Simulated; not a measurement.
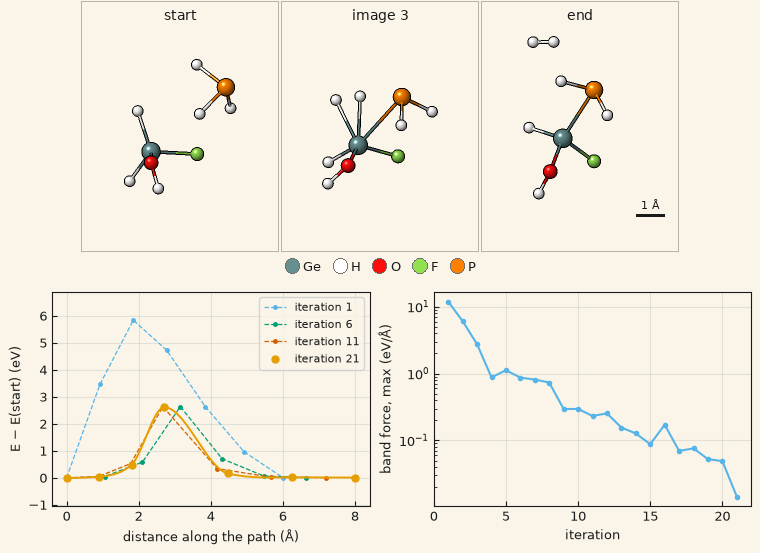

NEB run on GePH6OF, made up at the start of GeH3OF and PH3. Images are numbered from 0 (start) to 6 (end). The plot follows the band through its iterations. Style: ball-and-stick. Shown from a free direction.

These are results of RKS PBE-D4/def2-SVP, not measurements. Set-up: 5 movable images; climbing image; force threshold 0.03 eV/Å; iteration limit 60; starting path through a guess of the saddle point.

### How did the profile develop, and is the result final?

The result is final at these settings. The band converged in 21 iterations. The largest component of the band force went from 12 to 0.014 eV/Å. The climbing image converged on the top of the path. Its vibrational analysis gives one imaginary mode (1495i cm⁻¹), as a transition state must have. The first iteration put the highest image at 5.84 eV. The energy climbs by 2.62 eV to image 3 and then falls by 2.60 eV, so the end point sits at +0.01 eV.

Limits of the set-up: the start holds two separate molecules, 2.5 Å apart at their closest, whose relative position is a soft coordinate.

Wall times: PBE-D4/def2-SVP vibrational analysis, 38 s; PBE-D4/def2-SVP path search (10 atoms), 1.7 min. They ran on 4 threads of Arm Neoverse V1. This isn't a like-for-like benchmark. The hosts were shared, and the program was a development build.
